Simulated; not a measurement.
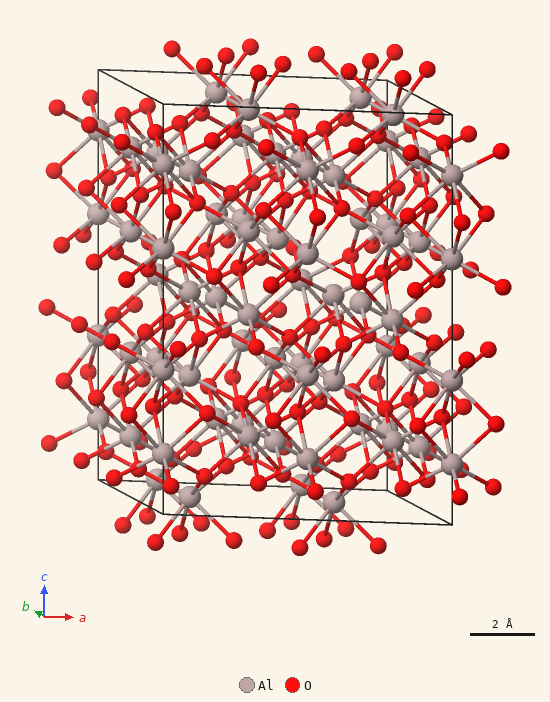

*The structure (ball-and-stick view of the cell of the calculation, seen slightly off an axis; bonded neighbours outside the cell are drawn too). An atom can appear more than once, as a periodic image.*

Near neighbours in the periodic cell (some may lie outside the picture): Al has 6 O at 1.85 to 1.99 Å; Al has 5 O at 1.85 to 2.07 Å; O has 4 Al at 1.85 to 2.07 Å.

## Single-point calculation, with input and output: Al₄₈O₇₁ (part 1 of 2)

System: Al₄₈O₇₁ (defect cell, 119 atoms in the cell).
Method: DFT, HSE06, PAW, plane waves (unnamed code).

Output:
```
Pseudopotentials: kind: paw
Functional definition: HSE06
  parameter a = 0.25
  parameter omega = 0.11/bohr
  exchange = pbe_x - a*pbe_x_sr(omega) + a*exact_x_sr(omega)
  correlation = pbe_c
Crystal: 119 atoms, lattice volume = 1027.400 Å³
Basis set: ecut = 420 eV, 20023 PW (Γ), exchange–correlation on 128×128×180 points (8 copies of the dense FFT grid, shifted against one another)
Bands: 404, of which v1, the nominal top of the filled ones, is band 285 counted from 1 (284 counted from 0)
Symmetry: 1 space group operations
k-points: 1
Non-local potential: Al, projectors of the file, l = 0: 2, l = 1: 2, l = 2: 1
Non-local potential: O, projectors of the file, l = 0: 2, l = 1: 2, l = 2: 1
PAW form: soft (Blöchl's): semilocal exchange-correlation on the pseudo side does not see the compensation charge
PAW frozen core: Al, regenerated for the run's functional, and the local potential with it (the file was generated under x = pbe(κ = 0.804, μ = 0.2195149727645171), c = pbe(β = 0.06672455060314922))
PAW frozen core: O, regenerated for the run's functional, and the local potential with it (the file was generated under x = pbe(κ = 0.804, μ = 0.2195149727645171), c = pbe(β = 0.06672455060314922))
PAW one-centre angular grid: Al, 110 points (default); XC on 64 Gauss nodes
PAW one-centre angular grid: O, 110 points (default); XC on 96 Gauss nodes
Initial density: superposition of atomic densities (neutral atoms: chi_scale 0, normalization atom), corrected by the library's trained network
Initial wavefunctions: pseudopotential atomic-orbital guess
Functional: x = pbe(κ = 0.804, μ = 0.2195149727645171), c = pbe(β = 0.06672455060314922), warm-up for x = pbe(κ = 0.804, μ = 0.2195149727645171) + 0.25 (exact − pbe) at short range (hse, ω = 0.20786987370883472 Å⁻¹), c = pbe(β = 0.06672455060314922); HSE06 as pw.x's `hse` composes it (authors' and Libxc's form: `xc: wpbeh`)
SCF iter   1: F=—  HF=-66263.394322 eV  |F-HF|=—  |Δ(HF+E_count)|=         —  Δρ=2.19e-3  dr2=7.15e-2  ethr=1.77e-3  ⟨swp⟩=17.0  Hψ=2441  notcnv=0
preconditioner: auto → none  [insulator: Δε(μ)=4.531 eV  Ē_g=17.388 eV  σ=0.010 eV  W_gap=1.00  n_scr=250 (ndim 8)  ℏωp=27.7 eV  f_vac=0.000  D(μ)=0.00/eV (n_scr^D=0)]
SCF iter   2: F=—  HF=-66263.420464 eV  |F-HF|=—  |Δ(HF+E_count)|=   2.61e-2  Δρ=1.07e-3  dr2=1.55e-2  ethr=1.25e-5  ⟨swp⟩=10.0  Hψ=1507  notcnv=0  defer=12
iter 3 solved again at ethr=2.02e-7 eV; its pass at ethr=2.72e-6 eV (dr2=1.15e-3 eV) is discarded
SCF iter   3: F=-66263.422945 eV  HF=-66263.423539 eV  |F-HF|=5.94e-4  |Δ(HF+E_count)|=   3.08e-3  Δρ=2.79e-4  dr2=1.11e-3  ethr=2.02e-7  ⟨swp⟩=6.0  Hψ=2125  notcnv=0  defer=5
SCF 1 stopped early in 3 iterations: F = -66263.422945 eV  dr2 = 1.11e-3
  greatest PAW one-centre occupation: 0.860 electrons in one spin orbital (limit 2), on the O atom at site 114 (counted from 0), in its partial waves of l = 0
Initial density: handed on by an earlier stage of this run
Initial wavefunctions: those handed on with the density
Functional: x = pbe(κ = 0.804, μ = 0.2195149727645171) + 0.25 (exact − pbe) at short range (hse, ω = 0.20786987370883472 Å⁻¹), c = pbe(β = 0.06672455060314922); HSE06 as pw.x's `hse` composes it (authors' and Libxc's form: `xc: wpbeh`)
Exchange kernel: α = 0.2500, screened, ω = 0.2079 Å⁻¹, Wigner–Seitz truncation, v(0) = 896.8962 eV·Å³, q-mesh 1×1×1, nearest image of the exchange supercell L = 9.55 Å, pair-density grid 48×48×64, without the augmentation charges, whose exchange is taken in its separable form (sized by the pseudopotential files, 60×60×90 at the most)
Frozen-core exchange: fock
SCF iter   1: F=—  HF=-66280.063552 eV  |F-HF|=—  |Δ(HF+E_count)|=         —  Δρ=7.48e-3  dr2=3.12e-1  ethr=1.95e-6  ⟨swp⟩=15.0  Hψ=2180  notcnv=0
preconditioner: auto → none  [insulator: Δε(μ)=5.632 eV  Ē_g=19.934 eV  σ=0.010 eV  W_gap=1.00  n_scr=250 (ndim 8)  ℏωp=27.7 eV  f_vac=0.000  D(μ)=0.00/eV (n_scr^D=0)]
SCF iter   2: F=—  HF=-66279.943841 eV  |F-HF|=—  |Δ(HF+E_count)|=   1.20e-1  Δρ=3.91e-3  dr2=6.60e-2  ethr=1.95e-6  ⟨swp⟩=6.0  Hψ=1507  notcnv=0
SCF iter   3: F=—  HF=-66280.107544 eV  |F-HF|=—  |Δ(HF+E_count)|=   1.64e-1  Δρ=1.47e-3  dr2=2.34e-2  ethr=1.95e-6  ⟨swp⟩=6.0  Hψ=1396  notcnv=0
SCF iter   4: F=—  HF=-66280.100559 eV  |F-HF|=—  |Δ(HF+E_count)|=   6.99e-3  Δρ=4.40e-4  dr2=2.21e-3  ethr=1.95e-6  ⟨swp⟩=5.0  Hψ=1345  notcnv=0
SCF iter   5: F=—  HF=-66280.099968 eV  |F-HF|=—  |Δ(HF+E_count)|=   5.91e-4  Δρ=7.13e-5  dr2=1.84e-4  ethr=2.84e-7  ⟨swp⟩=3.0  Hψ=898  notcnv=0
SCF iter   6: F=—  HF=-66280.101418 eV  |F-HF|=—  |Δ(HF+E_count)|=   1.45e-3  Δρ=1.25e-4  dr2=1.45e-4  ethr=5.23e-9  ⟨swp⟩=7.0  Hψ=1529  notcnv=0
SCF iter   7: F=-66280.101369 eV  HF=-66280.101376 eV  |F-HF|=7.43e-6  |Δ(HF+E_count)|=   4.21e-5  Δρ=2.69e-5  dr2=1.09e-5  ethr=5.23e-9  ⟨swp⟩=4.0  Hψ=1187  notcnv=0
SCF 2 stopped early in 7 iterations: F = -66280.101369 eV  dr2 = 1.09e-5
  Residual-converged pass: ⟨swp⟩=3.0  Hψ=860  notcnv=0  max |occ|·‖R‖ = 4.8e-6 eV (tolerance 6.7e-6 eV)  dr2=1.09e-5  dr2_onsite=3.71e-7  max |Δocc| = 0.0e0
  greatest PAW one-centre occupation: 0.863 electrons in one spin orbital (limit 2), on the O atom at site 114 (counted from 0), in its partial waves of l = 0
hybrid outer 1: dexx = +1.898e-1 eV, tail = 2.00e-4 eV
SCF iter   1: F=—  HF=-66280.100549 eV  |F-HF|=—  |Δ(HF+E_count)|=         —  Δρ=3.92e-5  dr2=9.18e-6  ethr=1.76e-7  ⟨swp⟩=19.0  Hψ=1291  notcnv=0
preconditioner: auto → none  [insulator: Δε(μ)=5.699 eV  Ē_g=19.924 eV  σ=0.010 eV  W_gap=1.00  n_scr=250 (ndim 8)  ℏωp=27.7 eV  f_vac=0.000  D(μ)=0.00/eV (n_scr^D=0)]
SCF iter   2: F=—  HF=-66280.100548 eV  |F-HF|=—  |Δ(HF+E_count)|=   6.63e-7  Δρ=1.21e-5  dr2=4.58e-7  ethr=1.29e-9  ⟨swp⟩=3.0  Hψ=970  notcnv=0
SCF iter   3: F=—  HF=-66280.100550 eV  |F-HF|=—  |Δ(HF+E_count)|=   1.88e-6  Δρ=6.49e-6  dr2=3.03e-7  ethr=4.79e-11  ⟨swp⟩=9.0  Hψ=1512  notcnv=0  defer=10
SCF iter   4: F=—  HF=-66280.100550 eV  |F-HF|=—  |Δ(HF+E_count)|=   7.08e-8  Δρ=2.30e-6  dr2=4.82e-8  ethr=4.79e-11  ⟨swp⟩=7.0  Hψ=938  notcnv=0
SCF iter   5: F=-66280.100550 eV  HF=-66280.100550 eV  |F-HF|=5.24e-10  |Δ(HF+E_count)|=   1.10e-8  Δρ=4.11e-7  dr2=1.53e-9  ethr=6.96e-12  ⟨swp⟩=6.0  Hψ=849  notcnv=0
SCF 3 converged in 5 iterations: F = -66280.100550 eV  dr2 = 1.53e-9
  Residual-converged pass: ⟨swp⟩=2.0  Hψ=689  notcnv=0  max |occ|·‖R‖ = 1.1e-6 eV (tolerance 3.4e-6 eV)  dr2=1.44e-9  dr2_onsite=7.35e-11  max |Δocc| = 0.0e0
```

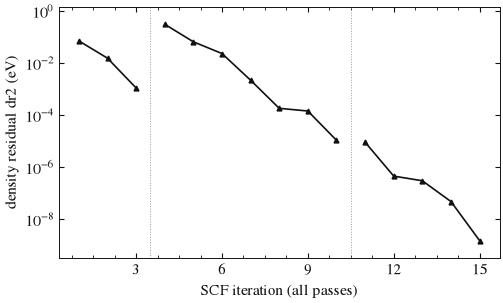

*Convergence of the self-consistent field: density residual dr2 against the SCF iteration. The run starts with a semilocal functional; after that each stretch between dotted lines is one SCF of the hybrid functional between two exact rebuilds of the exchange operator by the outer loop. Early passes are stopped at a loose threshold.*

The passes take 3, 7 and 5 iterations.

```
hybrid outer 2: dexx = +1.868e-6 eV, tail = 3.17e-8 eV, Δε = 7.06e-4 eV (about 9.16e-6 eV left of the loop's levels), ΔF = 2.14e-3 eV/Å (tail 1.35e-4)
NSCF: frozen V_eff on 1 k-points
hybrid SCF converged: 2 outer / 12 inner (+3 warm-up), last move |dexx| = 1.87e-6 eV, tail = 3.17e-8 eV
Stability not checked: this state was not tested for a lower state beside it, because the functional holds exact exchange (a hybrid, or Hartree-Fock), whose exchange loop this test does not read (fock_operator; see scf.lower_state_search)
Free energy (F): -66280.100550 eV
Harris-Foulkes:  -66280.100550 eV  (|F-HF|=5.24e-10)
Internal energy: -66280.100550 eV  (E = F + TS)
E sigma→0 (E₀):  -66280.100550 eV
Fermi energy:    12.102653 eV
--- Per-component energies (eV) ---
  E_band       = -299.521854
  E_kinetic    = 14083.279743
  E_local      = -23919.185873  (includes V_loc(G=0)·N_el)
  E_nonlocal   = 3745.867894
  E_hartree    = 8944.104234
  E_xc         = -5870.613536
  E_vxc        = -6607.432207  (∫ρ·V_xc dr)
  E_exx        = -1613.668567  (= α·E_x^exact, valence–valence)
  E_paw        = -33520.981853  (= ΣΔE_a)
  E_vpaw       = -2263.104448  (= ΣTr[D̂ρ^β])
  E_aug_tail   = 0.178063  (compensation charges beyond the density's cutoff)
  E_ewald      = -28125.035092
  E_core_change = -4.045558  (= ΣΔE_core)
  E_smearing   = -0.000000  (= −TS)
  E_closure    = -0.000005  (closes the sum)
  Σ components = -66280.100550   (vs F -66280.100550, Δ=1.46e-11)
--- Forces (eV/Å), atoms counted from 1 ---
  atom   1  Al    -0.00017312     0.00080588    -0.03072059
  atom   2  Al    -0.00055880     0.00040331    -0.03240300
  atom   3  Al    -0.00161702    -0.00007637    -0.03242959
  atom   4  Al    -0.00037956     0.00016865    -0.03375707
  atom   5  Al     0.00020840     0.00044510    -0.03037391
  atom   6  Al     0.00013867     0.00135217    -0.02849235
  atom   7  Al    -0.00095491    -0.00141683    -0.02818647
  atom   8  Al    -0.00074462     0.00086927    -0.02971579
  atom   9  Al     0.00149577    -0.00052527     0.02773084
  atom  10  Al     0.00272171     0.00127988     0.02565151
  atom  11  Al     0.00001547    -0.01005372     0.03043708
  atom  12  Al    -0.00341406     0.00460090     0.02457945
  atom  13  Al    -0.00287953    -0.00149001    -0.03637008
  atom  14  Al     0.01389114     0.01243810    -0.04533188
  atom  15  Al     0.06424807    -0.14384380    -0.11319011
  atom  16  Al    -0.01290064     0.00541953    -0.04350128
  atom  17  Al    -0.00050676     0.00691540    -0.03939409
  atom  18  Al     0.00297516    -0.00179900    -0.04239401
  atom  19  Al    -0.00039650     0.00728016    -0.03378653
  atom  20  Al     0.00030862    -0.00734352    -0.03769947
  atom  21  Al     0.00118020     0.00084618     0.02977894
  atom  22  Al     0.00147784    -0.00062893     0.03074126
  atom  23  Al     0.00057777     0.00075872     0.03240554
  atom  24  Al    -0.00106887    -0.00183910     0.02931880
  atom  25  Al     0.00414065     0.01840215     0.04352021
  atom  26  Al     0.01006655    -0.00882617     0.04170043
  atom  27  Al     0.00068385    -0.00275195     0.03383788
  atom  28  Al    -0.15719663    -0.01649884     0.11305513
  atom  29  Al    -0.00040843     0.00325439    -0.02626308
  atom  30  Al     0.00501681    -0.00078489    -0.02583762
  atom  31  Al    -0.00121964     0.00150549    -0.03017873
  atom  32  Al    -0.00958185    -0.00612672    -0.02966505
  atom  33  Al     0.00110006     0.00020721    -0.03589561
  atom  34  Al     0.00439101    -0.00318768    -0.03320482
  atom  35  Al     0.00095881    -0.00035563    -0.03657034
  atom  36  Al     0.05798279     0.08458477     0.06573784
  atom  37  Al    -0.00082854    -0.00026247     0.03092008
  atom  38  Al    -0.00218830     0.00116026     0.03224764
  atom  39  Al    -0.00571186     0.00293952     0.03064110
  atom  40  Al     0.04718003     0.09174214    -0.06923485
  atom  41  Al    -0.00012141     0.00057267     0.03397536
  atom  42  Al     0.00073417    -0.00171181     0.03606024
  atom  43  Al     0.00127791    -0.00026047     0.03531618
  atom  44  Al     0.00003660     0.00002331     0.03574302
  atom  45  Al     0.00595405     0.00329357     0.03586781
  atom  46  Al     0.00643191     0.00282207     0.04016214
  atom  47  Al    -0.00519663    -0.00372322     0.03829850
  atom  48  Al    -0.00367234     0.00253670     0.04370860
  atom  49  O      0.01561914    -0.00099785     0.00172973
  atom  50  O      0.01317086    -0.00039338     0.00220494
  atom  51  O      0.01618798    -0.00061577     0.00197574
  atom  52  O      0.01123823     0.00499720    -0.00077319
  atom  53  O      0.00770651    -0.01251330    -0.00140098
  atom  54  O      0.00696322    -0.01215666    -0.00135994
  atom  55  O      0.00876709    -0.01378883    -0.00260294
  atom  56  O      0.00681803    -0.01251094    -0.00112544
  atom  57  O     -0.00773093     0.01215862     0.00549465
  atom  58  O     -0.00751623     0.01274914     0.00378588
  atom  59  O     -0.00993912     0.00875519     0.00215764
  atom  60  O     -0.00508867     0.01386747     0.00516225
  atom  61  O     -0.00605941    -0.01151384     0.00061309
  atom  62  O     -0.00862379    -0.01310670     0.00047164
  atom  63  O     -0.00108528    -0.00857981     0.00368391
  atom  64  O     -0.00885183    -0.01205809     0.00462847
  atom  65  O     -0.01455169     0.00057392    -0.00006373
  atom  66  O     -0.01627144     0.00117538     0.00108460
  atom  67  O     -0.01406173     0.00053625     0.00051734
  atom  68  O     -0.01438337    -0.00085863     0.00035522
  atom  69  O     -0.01160169    -0.01895215     0.00079211
  atom  70  O     -0.00670136    -0.01354087    -0.00038764
  atom  71  O     -0.00859772    -0.01228206     0.00226312
  atom  72  O      0.00495418    -0.01361479     0.00195713
  atom  73  O      0.00447258    -0.01220933     0.00485228
  atom  74  O      0.02048890    -0.02983648    -0.02503226
  atom  75  O      0.02374853    -0.02102662     0.02049933
  atom  76  O     -0.01930553     0.00235479     0.00080077
  atom  77  O     -0.02175748    -0.00965495     0.01142127
  atom  78  O     -0.00258020     0.02026515     0.03079897
  atom  79  O     -0.00966550    -0.00049449     0.00519241
  atom  80  O     -0.00681240    -0.01408045    -0.00049283
  atom  81  O     -0.00543502    -0.01428750    -0.00634713
  atom  82  O     -0.00675532    -0.01107258    -0.00180584
  atom  83  O     -0.00759906    -0.00499527    -0.00517419
  atom  84  O      0.00505567    -0.00926820    -0.00437086
  atom  85  O      0.00214076    -0.02430080    -0.01039534
  atom  86  O      0.01910239     0.00652319    -0.02932646
  atom  87  O      0.01271942    -0.01512235    -0.00012715
  atom  88  O      0.00695792     0.01215489    -0.00001729
  atom  89  O      0.00782335     0.00959369    -0.00188321
  atom  90  O      0.00475685     0.01130402    -0.00011430
  atom  91  O      0.00753680     0.01255879    -0.00070149
  atom  92  O      0.00355385     0.03385097     0.00867554
  atom  93  O      0.04336539    -0.00461803    -0.00243139
  atom  94  O      0.02270144    -0.00743371     0.00919643
  atom  95  O     -0.04732604    -0.01904278     0.00025238
  atom  96  O      0.02787317     0.02017855    -0.00808264
  atom  97  O     -0.01642489     0.01694406    -0.00688662
  atom  98  O     -0.02507567     0.03579187     0.00468680
  atom  99  O      0.00704068    -0.05179429     0.00224627
  atom 100  O      0.00628614     0.01436677     0.00108599
  atom 101  O      0.00506180     0.01237206     0.00528826
  atom 102  O     -0.02997137     0.02514026     0.06134408
  atom 103  O      0.00555289     0.00150499     0.00005343
  atom 104  O      0.01239375    -0.00436443    -0.00310400
  atom 105  O      0.01439721    -0.00009215    -0.00577205
  atom 106  O      0.01496078     0.00290239    -0.00616420
  atom 107  O      0.01535547    -0.00004639    -0.00581565
  atom 108  O     -0.01391652    -0.00301794    -0.00062594
  atom 109  O     -0.03668830     0.00296238     0.02679769
  atom 110  O     -0.01276257    -0.00310212    -0.00402649
  atom 111  O     -0.03101505     0.01070042    -0.01986415
  atom 112  O      0.00782031     0.01023946    -0.00396668
  atom 113  O     -0.00137818     0.00626307     0.00126945
  atom 114  O      0.00826070     0.01283371     0.00074557
  atom 115  O      0.03814911    -0.01158782    -0.06148963
  atom 116  O     -0.00892927     0.01371450    -0.00236056
  atom 117  O     -0.00876918     0.01297197    -0.00246556
  atom 118  O     -0.00210725     0.01222815    -0.00098732
  atom 119  O     -0.00717489     0.01126001    -0.00337309
  max |Σ_I F_I| component: 3.89e-5 eV/Å
--- Band table (eV) ---
```

Cost: the HSE06 single point behind this (119 atoms in its input) took 56 s of wall time on one NVIDIA H100 GPU, with 4 threads of AMD EPYC 7R13. The command was `dft run in.yaml --threads 4 --pin off --max-ram 61750MiB --runs-dir r --events-out ev --progress --plain --backend cuda --devices 0, --max-vram 37GiB`. The host was shared with other jobs. The unnamed code was a development build.
